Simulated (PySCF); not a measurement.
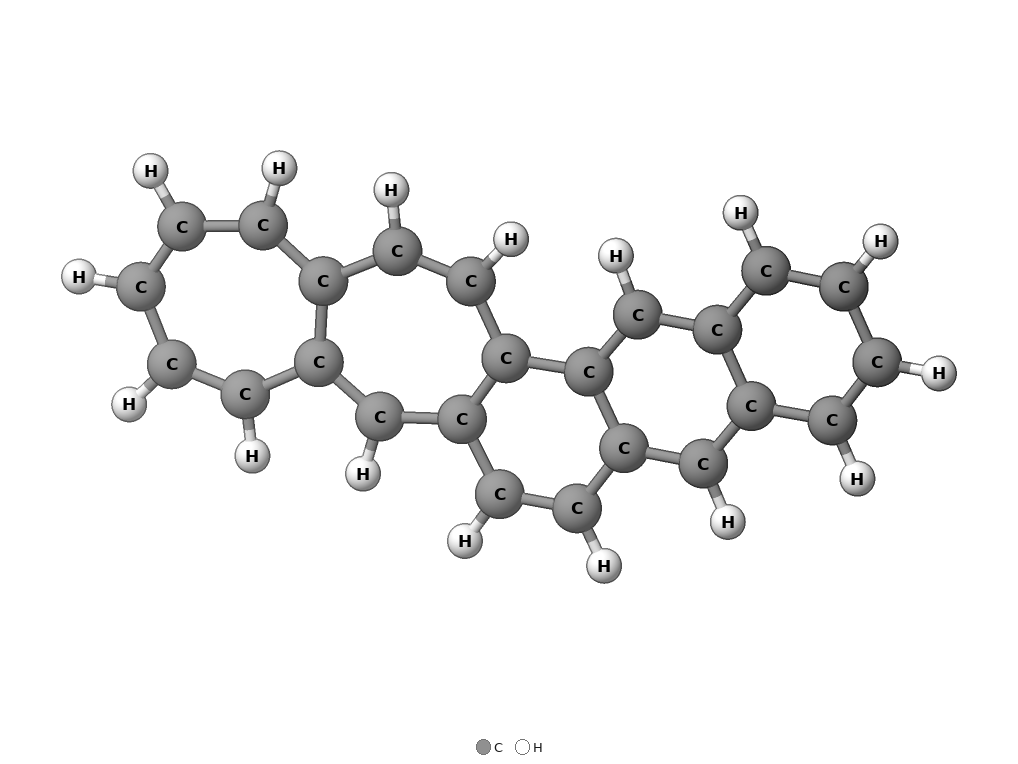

The computed structure is the end point of a GFN2-xTB optimisation. No frequency run is at hand to confirm it as a minimum. Method: PBE0/def2-SVP, gas phase (PySCF 2.14.0). Excitations: vertical, Tamm–Dancoff approximation.

Computed properties:

The species is C24H16.
- dipole moment: 0.17 D
- HOMO energy (Kohn–Sham orbital): −4.76 eV
- LUMO energy (Kohn–Sham orbital): −2.55 eV
- HOMO–LUMO gap: 2.21 eV
- mean static polarisability: 348.3 bohr³
- lowest vertical singlet excitation: 1.29 eV
- its oscillator strength: 0.001
- brightest of the 8 lowest singlets: 4.16 eV
- its oscillator strength: 0.84

The PySCF run behind this (40 atoms in its input) took 2.3 min (wall time) on 2 threads of Arm Neoverse V2, with a peak memory of 1.5 GiB. The host was shared with other jobs, which can slow a run.
